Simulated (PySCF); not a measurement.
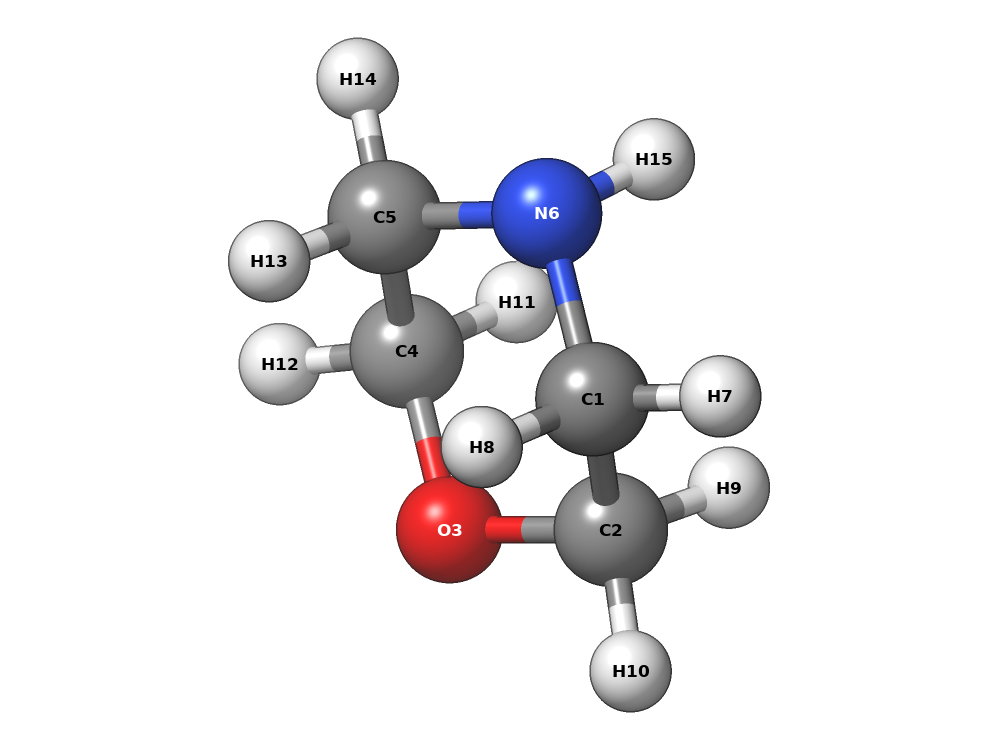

Computed geometry: GFN2-xTB optimisation. No frequency run is at hand to confirm it as a minimum. Level of theory: B3LYP/pcJ-1 indirect spin-spin coupling, non-relativistic, gas phase (PySCF 2.14.0). Isotopes: 13C, 1H, 15N, 17O.

Give the spin–spin coupling constants of these pairs, with the number of bonds between them: C1/N6, C5/N6, C2/N6, C4/N6, N6/H8, N6/H14, N6/H7, N6/H10.

| pair | bonds apart | J (Hz) |
| --- | --- | --- |
| C1, N6 | 1 | −3.6 |
| C5, N6 | 1 | −3.6 |
| C2, N6 | 2 | −1.0 |
| C4, N6 | 2 | −1.0 |
| N6, H8 | 2 | −3.4 |
| N6, H14 | 2 | −2.4 |
| N6, H7 | 2 | −2.4 |
| N6, H10 | 3 | −1.0 |

Timing: the B3LYP/pcJ-1 indirect spin-spin coupling run behind this (15 atoms in its input) needed 40 s (wall time) on one thread (processor not recorded).
